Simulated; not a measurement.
# BeH₂: infrared lines

BeH₂ in the trigonal space group P3̄m1, with a = 2.310 Å and c = 4.102 Å. The modes were computed with PBEsol by linear response (a plane-wave cutoff of 420 eV and 12 × 12 × 6 k-points), at the computed lattice constants. Each line is drawn with a width of 10 cm⁻¹, chosen for the plot; the lines are those of transverse modes, and the longitudinal ones of polar modes lie higher.

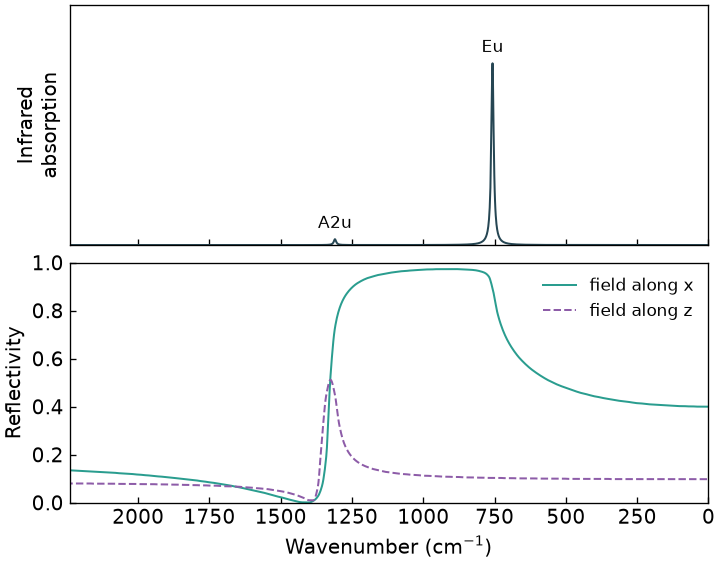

The primitive cell has three atoms, so there are 6 optical modes at the zone centre; they fall on four frequencies. In the infrared spectrum the Eu mode at 757.4 cm⁻¹ stands out. With the field along x more than 80 % of the light is reflected from about 740 to 1295 cm⁻¹: the reststrahlen band. The reflectivity treats each mode as an oscillator whose damping is assumed to be 2 % of its frequency.

The structure was drawn up for calculations; no measured crystal of this kind stands behind it.

The run (DFPT phonons, PBEsol, BeH2, 3 atoms, k-mesh 12×12×6, cutoff 420 eV) took 11 s on 2 threads of Arm Neoverse V2, shared host.
